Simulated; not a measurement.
Single-point calculation, with input and output: W

The run: single-point calculation of W (R-3m, 2 atoms in the cell). Method and program: DFT, PBEsol, plane waves, PAW.

The structure was built on a prototype by a generator; it need not be a known phase.

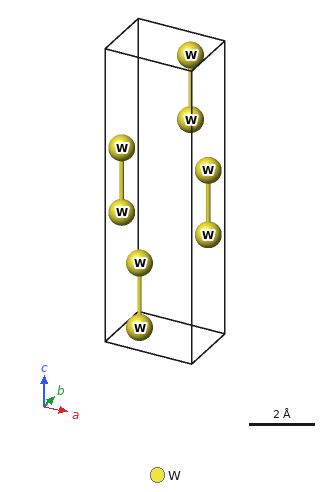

Figure 1. The input geometry (ball-and-stick view of the cell 3 times as large as that of the calculation, set on its symmetry axes, seen slightly off an axis). An atom can appear more than once, as a periodic image. Near neighbours in the periodic cell (some may lie outside the picture): W has 1 W at 2.07 Å.

Input file:
```yaml
crystal:
  lattice:
    - [0.0, 2.7225927735, 2.7225927735]
    - [2.7225927735, 0.0, 2.7225927735]
    - [2.7225927735, 2.7225927735, 0.0]
  atoms:
    - { symbol: W, position: [-0.17, -0.11, -0.11] }
    - { symbol: W, position: [0.17, 0.11, 0.11] }
kpoints:
  mp_grid: { grid: [10, 10, 10] }
scf:
  occupations: { method: fermi_dirac, width: 0.3 }
  n_extra_bands: 0
  max_iter: 60
hamiltonian:
  xc: pbesol
  pseudopotentials: { kind: paw }
output:
  forces: true
  stress: true
  eigenvalues: true
  populations: true
```

Hardware: 1 thread of Intel Xeon (Sapphire Rapids), 32 GiB of memory available, shared host.

Command:
```bash
dft run input.yaml --threads 1 --pin off --max-ram 2048MiB --backend cpu --events-out ev --progress --plain --runs-dir out
```

The program's output:
```
Error: inconsistent input (scf.n_extra_bands, scf.occupations.method): n_bands = 14 leaves no empty band above the 14 bands per channel that the deck's 28 electrons occupy, and the occupations search for the Fermi level (a smearing at a finite width, or tetrahedra): a level found among occupied bands alone can fill a metal as an insulator; raise scf.n_extra_bands until at least 15 bands are solved (omitted, it auto-derives to 19) (see scf.n_extra_bands in the input reference)
```

What the run reported:

| quantity | value |
| --- | --- |
| outcome | refused by the program |
| space group (tolerance 0.01 Å) | R-3m (166) |

What went wrong:

The input was spoiled on purpose: too few bands (`scf.n_extra_bands` and `scf.occupations`). Smearing needs empty bands above the Fermi level. The program refused the input: “inconsistent input (scf.n_extra_bands, scf.occupations.method): n_bands = 14 leaves no empty band above the 14 bands per channel that the deck's 28 electrons occupy, and the occupations search for the Fermi level (a smearing at a finite width, or tetrahedra): a level found among occupied bands alone can fill a metal as an insulator …”

Run time: the run behind this (2 atoms in its input) lasted 0.12 s of wall time on one thread of Intel Xeon Platinum 8488C (Sapphire Rapids). The machine was shared, so the time is rough. The program was a development build.
